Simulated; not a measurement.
Single-point calculation of SrC$_{2}$

SrC$_{2}$ (I4/mmm, 3 atoms in the cell), computed with DFT, PBEsol, plane waves, PAW, no spin polarisation.

The structure was built on a prototype by a generator; it need not be a known phase. Figures and captions count atoms from 1; the log counts them from 0 in places.

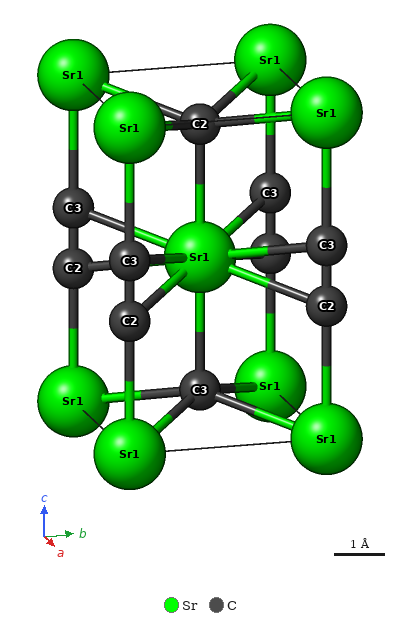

Fig. 1: The input geometry (ball-and-stick view of the cell 2 times as large as that of the calculation, set on its symmetry axes, seen slightly off an axis; atoms are numbered from 1 in the order of the input). An atom can appear more than once, as a periodic image. Near neighbours in the periodic cell (some may lie outside the picture): Sr has 10 C at 2.77 to 2.97 Å; C has 1 C at 1.26 Å and 5 Sr at 2.77 to 2.97 Å.

Input file:
```yaml
crystal:
  lattice:
    - [-2.0531684917, 2.0531684917, 3.396126698]
    - [2.0531684917, -2.0531684917, 3.396126698]
    - [2.0531684917, 2.0531684917, -3.396126698]
  atoms:
    - { symbol: Sr, position: [0.0, 0.0, 0.0] }
    - { symbol: C, position: [0.4071222662, 0.4071222662, 0.0] }
    - { symbol: C, position: [0.5928777338, 0.5928777338, 0.0] }
basis:
  ecutwfc: 420
  ecutrho_ratio: 6
kpoints:
  mp_grid: { grid: [12, 12, 12] }
hamiltonian:
  xc: pbesol
scf:
  occupations: { method: gaussian, width: 0.05 }
output:
  forces: true
  stress: true
```

Hardware: 4 threads of Intel Xeon (Granite Rapids), 32 GiB of memory available, shared host.

Command:
```bash
dft run input.yaml --threads 4 --pin off --max-ram 9216MiB --backend cpu --events-out ev --progress --plain --runs-dir out
```

Log:
```
Engine: dft, x86_64-unknown-linux-gnu
Pseudopotentials: kind: paw
Pseudopotential: Sr, paw, valence charge 10, recommended cutoff 420 eV (normal), Sr.paw
Pseudopotential: C, paw, valence charge 4, recommended cutoff 420 eV (normal), C.paw
Functional definition: PBEsol
  exchange = pbesol_x
  correlation = pbesol_c
Crystal: 3 atoms, lattice volume = 57.266 Å³
Basis set: ecut = 420 eV, 1143 PW (Γ), exchange–correlation on 80×80×80 points (8 copies of the dense FFT grid, shifted against one another)
Bands: 13, of which v1, the nominal top of the filled ones, is band 9 counted from 1 (8 counted from 0)
Symmetry: 16 space group operations
Space group: I4/mmm (ITA 139), of the structure as read, at distance tolerance 3.9e-5 Å
k-points: 163 of 1728
Non-local potential: Sr, projectors of the file, l = 0: 3, l = 1: 2, l = 2: 2
Non-local potential: C, projectors of the file, l = 0: 2, l = 1: 2, l = 2: 1
PAW form: soft (Blöchl's): semilocal exchange-correlation on the pseudo side does not see the compensation charge
PAW frozen core: Sr, regenerated for the run's functional, and the local potential with it (the file was generated under x = pbe(κ = 0.804, μ = 0.2195149727645171), c = pbe(β = 0.06672455060314922))
PAW frozen core: C, regenerated for the run's functional, and the local potential with it (the file was generated under x = pbe(κ = 0.804, μ = 0.2195149727645171), c = pbe(β = 0.06672455060314922))
PAW one-centre angular grid: Sr, 110 points (default); XC on 64 Gauss nodes
PAW one-centre angular grid: C, 110 points (default); XC on 64 Gauss nodes
Initial density: superposition of atomic densities (neutral atoms: chi_scale 0, normalization atom), corrected by the library's trained network
Initial wavefunctions: pseudopotential atomic-orbital guess
Functional: x = pbesol(κ = 0.804, μ = 0.12345679012345678), c = pbesol(β = 0.046)
SCF iter   1: F=—  HF=-3985.305254 eV  |F-HF|=—  |Δ(HF+E_count)|=         —  Δρ=5.03e-3  dr2=1.80e-2  ethr=1.77e-3  ⟨swp⟩=7.4  Hψ=15253  notcnv=0
preconditioner: auto → none  [insulator: Δε(μ)=1.448 eV  Ē_g=13.681 eV  σ=0.050 eV  W_gap=1.00  n_scr=14 (ndim 8)  ℏωp=19.6 eV  f_vac=0.000  D(μ)=0.00/eV (n_scr^D=0)  ε∞_Penn≈3.1]
SCF iter   2: F=—  HF=-3985.301418 eV  |F-HF|=—  |Δ(HF+E_count)|=   3.84e-3  Δρ=1.44e-3  dr2=1.13e-3  ethr=9.99e-5  ⟨swp⟩=2.1  Hψ=4548  notcnv=0
SCF iter   3: F=—  HF=-3985.301610 eV  |F-HF|=—  |Δ(HF+E_count)|=   1.92e-4  Δρ=3.42e-4  dr2=2.78e-5  ethr=6.27e-6  ⟨swp⟩=2.0  Hψ=2770  notcnv=0
SCF iter   4: F=—  HF=-3985.301657 eV  |F-HF|=—  |Δ(HF+E_count)|=   4.76e-5  Δρ=9.14e-5  dr2=7.56e-6  ethr=1.54e-7  ⟨swp⟩=2.0  Hψ=3461  notcnv=0
iter 5 did not close the SCF: its close was put off for the readings that it lacked (scf_convergence_deferred on its scf_iter line)
SCF iter   5: F=-3985.301656 eV  HF=-3985.301656 eV  |F-HF|=1.39e-8  |Δ(HF+E_count)|=   1.84e-6  Δρ=1.38e-5  dr2=9.19e-8  ethr=4.20e-8  ⟨swp⟩=2.6  Hψ=3237  notcnv=0
SCF iter   6: F=-3985.301656 eV  HF=-3985.301656 eV  |F-HF|=8.51e-10  |Δ(HF+E_count)|=   5.01e-8  Δρ=2.27e-6  dr2=2.52e-9  ethr=5.11e-10  ⟨swp⟩=3.7  Hψ=9708  notcnv=0
SCF 1 converged in 6 iterations: F = -3985.301656 eV  dr2 = 2.52e-9
  greatest PAW one-centre occupation: 0.987 electrons in one spin orbital (limit 2), on the Sr atom at site 0 (counted from 0), in its partial waves of l = 0
SCF converged after 6 iterations
Free energy (F): -3985.301656 eV
Harris-Foulkes:  -3985.301656 eV  (|F-HF|=8.51e-10)
Internal energy: -3985.301656 eV  (E = F + TS)
E sigma→0 (E₀):  -3985.301656 eV
Fermi energy:    5.396899 eV
--- Per-component energies (eV) ---
  E_band       = -112.565735
  E_kinetic    = 416.385886
  E_local      = -904.488257  (includes V_loc(G=0)·N_el)
  E_nonlocal   = 259.739704
  E_hartree    = 223.474978
  E_xc         = -264.788278
  E_vxc        = -277.005843  (∫ρ·V_xc dr)
  E_paw        = -2834.335827  (= ΣΔE_a)
  E_vpaw       = -54.147869  (= ΣTr[D̂ρ^β])
  E_aug_tail   = 0.000001  (compensation charges beyond the density's cutoff)
  E_ewald      = -881.466412
  E_core_change = 0.176548  (= ΣΔE_core)
  E_smearing   = -0.000000  (= −TS)
  E_closure    = 0.000000  (closes the sum)
  Σ components = -3985.301656   (vs F -3985.301656, Δ=0.00e0)
--- Forces (eV/Å), atoms counted from 1 ---
  atom   1  Sr     0.00000000     0.00000000     0.00000000
  atom   2  C      0.00000000    -0.00000000     0.01686432
  atom   3  C      0.00000000    -0.00000000    -0.01686432
  max |Σ_I F_I| component: 8.33e-17 eV/Å
--- Stress (GPa, compression-positive) ---
       -1.644644       0.000000       0.000000
        0.000000      -1.644644      -0.000000
       -0.000000      -0.000000      -1.746977
  P = ⅓ Tr σ = -1.6788 GPa (-16.788 kbar)
```

Summary:

```tsv
quantity	value
outcome	converged
space group (tolerance 0.01 Å)	I4/mmm (139)
electrons treated	18
free energy	−3985.3017 eV
Fermi energy	5.397 eV
pressure	−1.68 GPa
largest force (length of the vector)	0.017 eV/Å
wall time	2 s (CPU time 4.5 s)
peak memory	0.5 GiB
```

Notes:

Settings chosen away from the usual ones: basis.ecutrho_ratio = 6.
